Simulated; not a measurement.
## Run report: RbAgBr₂, single-point calculation

RbAgBr₂ (4 atoms in the cell), set up with DFT, PBEsol, plane waves, PAW.

The structure was built on a prototype by a generator; it need not be a known phase. The geometry comes from this level: r2SCAN.

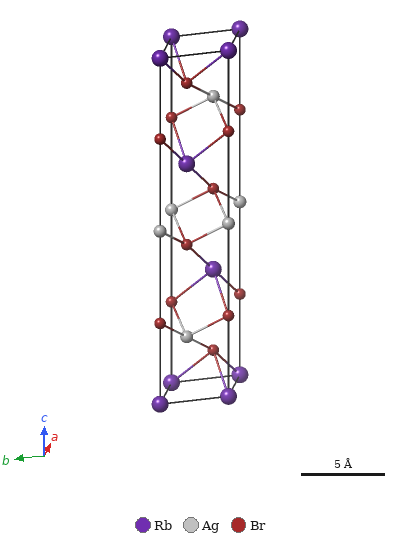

The input geometry (ball-and-stick view of the cell 3 times as large as that of the calculation, set on its symmetry axes, seen at an oblique angle). An atom can appear more than once, as a periodic image.

### Input file
```yaml
crystal:
  lattice:
    - [2.2206807678, 1.2821106391, 7.3199795553]
    - [-2.2206807678, 1.2821106391, 7.3199795553]
    - [0.0, -2.5642212781, 7.3199795553]
  atoms:
    - { symbol: Rb, position: [1.0, 0.0, 0.0] }
    - { symbol: Ag, position: [0.5, 0.5, 0.5] }
    - { symbol: Br, position: [0.2335097426, 0.2335097426, 0.2335097426] }
    - { symbol: Br, position: [0.7664902574, 0.7664902574, 0.7664902574] }
kpoints:
  mp_grid: { grid: [4, 4, 4] }
hamiltonian:
  xc: pbesol
scf:
  occupations: { method: fixed }
  n_extra_bands: 5
  max_iter: 99
output:
  forces: true
  stress: true
  eigenvalues: true
total_charge: -1
```

Hardware: 4 threads of Arm Neoverse N1, 112 GiB of memory available, shared host.

Launch command:
```bash
dft run input.yaml --threads 4 --pin off --max-ram 3686MiB --backend cpu --events-out ev --progress --plain --runs-dir out
```

### Output
```
Error: inconsistent input (scf.occupations.method, magnetization): a σ = 0 step fill (method: fixed, or a smearing width below the step floor) cannot realise an odd electron count (43) without a locked total moment — the per-k integer fill puts the same N_el/2 bands in each spin channel; set magnetization.spin_polarized: true with magnetization.spin_locking.lock_magnetization: hard and an odd magnetization.initial_magnetization (the unpaired electron then fills one channel), or use a smearing method with a finite width, such as fermi_dirac
```

### What the run reported

```json
{"quantity": "outcome", "value": "refused by the program"}
{"quantity": "space group (tolerance 0.01 Å)", "value": "R-3m (166)"}
```

Some settings of this run were drawn to be unusual or wrong. The program refused the input: “inconsistent input (scf.occupations.method, magnetization): a σ = 0 step fill (method: fixed, or a smearing width below the step floor) cannot realise an odd electron count (43) without a locked total moment — the per-k integer fill puts the same N_el/2 bands in each spin channel …”

Timing: the run behind this (4 atoms in its input) lasted 0.17 s of wall time on 4 threads of Arm Neoverse N1. The machine was shared with other jobs. The program was a development build.
